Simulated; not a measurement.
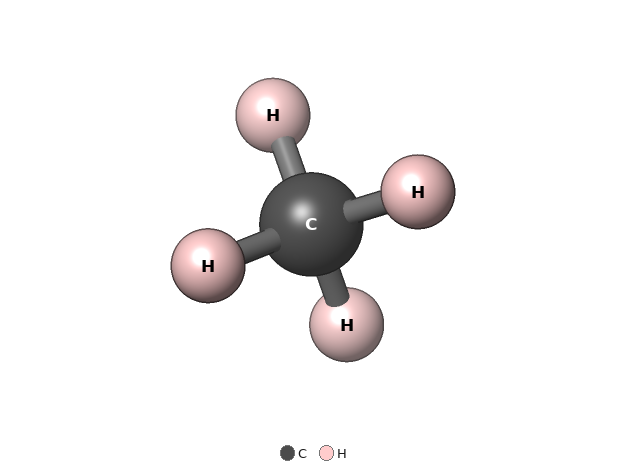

The picture shows a molecular structure as a ball-and-stick model. Every bond is drawn as one stick, whatever its order.

Computed geometry: PBE0-D4/def2-TZVP optimisation.

Identify the structure.

It has 5 atoms: 1 carbon and 4 hydrogen (CH₄). The point group is Td. Coordination: 1 C tetrahedral.

More results for the same structure follow; atom numbers are the same in all pictures, views and colours differ.

## Electronic properties

Properties computed with RKS PBE0-D4/def2-TZVPP.

Give the HOMO energy (Kohn–Sham orbital) at this level.

−10.98 eV.

What is the HOMO–LUMO gap?

12.68 eV.

## Thermal motion

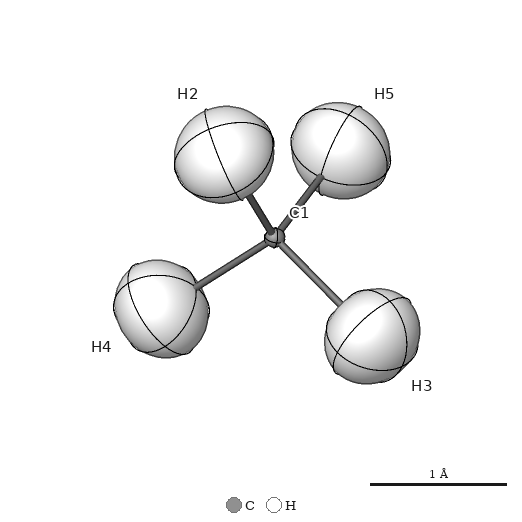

Displacement ellipsoids at the 50 % level, enlarged 3 times, from the internal vibrations of the free molecule (harmonic, no overall translation or rotation; no half-axis is drawn under 0.075 Å). Vibrations computed with RKS PBE0-D4/def2-TZVP. Temperature: 298 K.

Which atom moves most?

H2, H3, H4, H5, with U_eq = 0.0061 Å².

List U_eq and the three principal root-mean-square amplitudes for each kind of atom.

```json
{"atom": "C1", "U_eq (Å²)": "0.00021", "rms amplitudes (Å)": "0.014, 0.014, 0.014"}
{"atom": "H2, H3, H4, H5", "U_eq (Å²)": "0.0061", "rms amplitudes (Å)": "0.071, 0.082, 0.082"}
```

## Vibrations

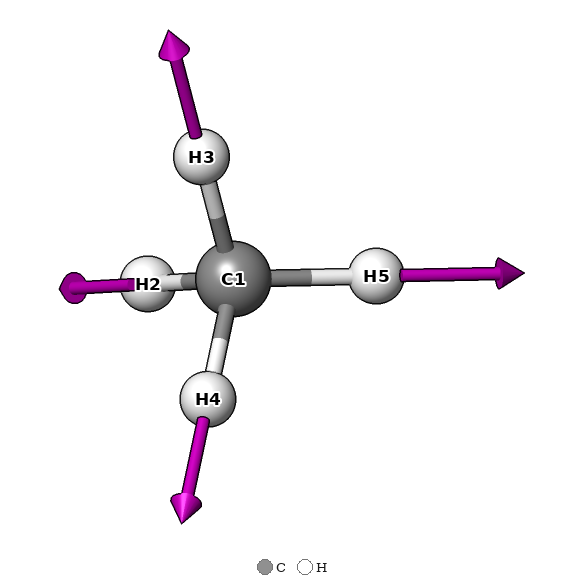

The arrows show one normal mode. Harmonic vibrations computed with RKS PBE0-D4/def2-TZVP at a stationary point of the same level.

Describe the motion.

Mostly in-phase stretching of 4 C–H bonds.

Estimate its harmonic wavenumber.

3047 cm⁻¹; it is mode 6 of 9 counted from the lowest.

## Charges

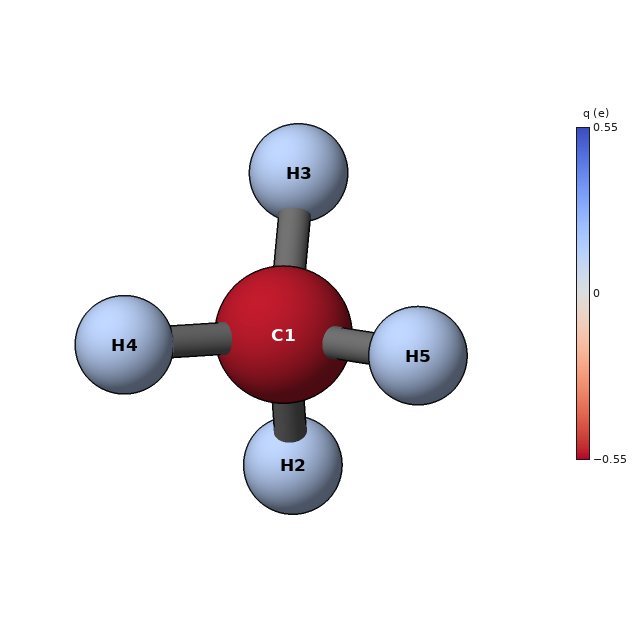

Atoms are coloured by their Mulliken charges. Properties computed with RKS PBE0-D4/def2-TZVP.

Give the Mulliken charges atom by atom.

| atom | value (e) |
| --- | --- |
| C1 | −0.53 |
| H2 | 0.13 |
| H3 | 0.13 |
| H4 | 0.13 |
| H5 | 0.13 |

Mulliken values depend strongly on the basis set and can even reverse the polarity of a bond.

Wall-clock times with 5 atoms in the input: PBE0-D4/def2-TZVPP, 0.25 s; PBE0-D4/def2-TZVP relaxation, 0.75 s; PBE0-D4/def2-TZVP vibrational analysis, 2.1 s. They ran on 4 threads of Arm Neoverse V1. Launch command: `dft run in.yaml --threads 4 --pin off --events-out ev --progress --plain --max-ram 9574MiB`. Each time covers all that its run computed. The hosts were shared, and the program was a development build.
